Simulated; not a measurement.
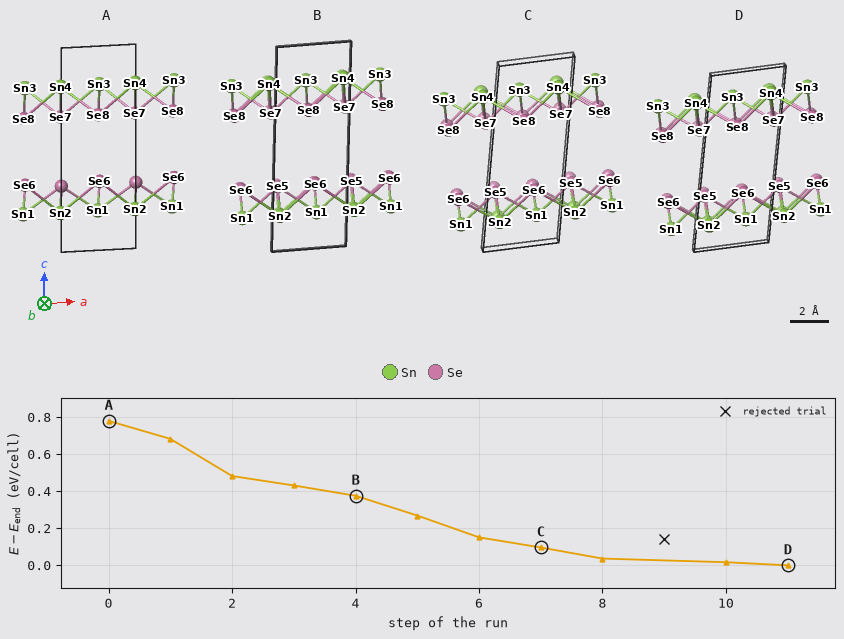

Frames of a relaxation of a crystal of SnSe (a generated structure, set up in P1) (coarse preliminary run), marked on the history of the run. The picture is a ball-and-stick view of the cell of the calculation, seen along the b axis.

All numbers below come from DFT PBE+D3(BJ), scalar-relativistic, plane waves, PAW. (plane-wave cutoff 420 eV; k-point mesh 4 × 2 × 2; occupations gaussian; smearing width 0.1 eV; no spin polarisation; cell and atoms relaxed; force threshold 0.025 eV/Å; at most 60 steps)

Describe the path.

The run was cut off at its time limit before the relaxation converged, so the last structure is only a point on the way. Over 10 accepted moves (11 points after the start) the energy falls by 0.780 eV per cell of the calculation. The largest force component goes from 1.1 to 0.095 eV/Å. The pressure goes from −0.06 to 0.32 GPa. The line search rejected the trial step at point 9 of the run. The largest moves relative to the cell, 0.89 Å, are those of Sn2 and Sn3. Sn3 goes roughly along [−3 −1 1]. Largest moves by element: Sn 0.89 Å, Se 0.48 Å. The drawn cell changes as follows: a 3.966 → 4.001 Å (+0.9 %), b 6.838 → 6.740 Å (−1.4 %), c 10.855 → 9.429 Å (−13.1 %), α 88.8° → 86.0°, β 87.0° → 76.9°, γ 88.7° → 90.0°; the volume changes by −16.0 %. Near-neighbour distances that change, for instance: Sn3–Se7 2.974 → 2.734 Å, Sn1–Se5 2.570 → 2.747 Å, Sn4–Se8 2.882 → 2.735 Å, Sn2–Se6 2.869 → 2.745 Å. Among the angles between lasting bonds that change: Sn1–Se5–Sn2 97.1° → 91.4°, Sn3–Se7–Sn3 88.6° → 94.0°, Se8–Sn4–Se8 89.1° → 94.0°. The space group stays P1 (No. 1). The run took 7.7 min on 1 thread of Intel(R) Xeon(R) Processor @ 2.50GHz (Skylake/Cascade Lake), with other jobs on the host, peak memory 0.58 GiB. From step 0 to 4: Sn atoms move most (0.49 Å), volume −1.4 %, energy −0.404 eV per cell of the calculation. From step 4 to 7: Sn atoms move most (0.45 Å), volume −7.3 %, energy −0.279 eV per cell of the calculation. From step 7 to 11: Sn atoms move most (0.13 Å), volume −8.0 %, energy −96.5 meV per cell of the calculation.
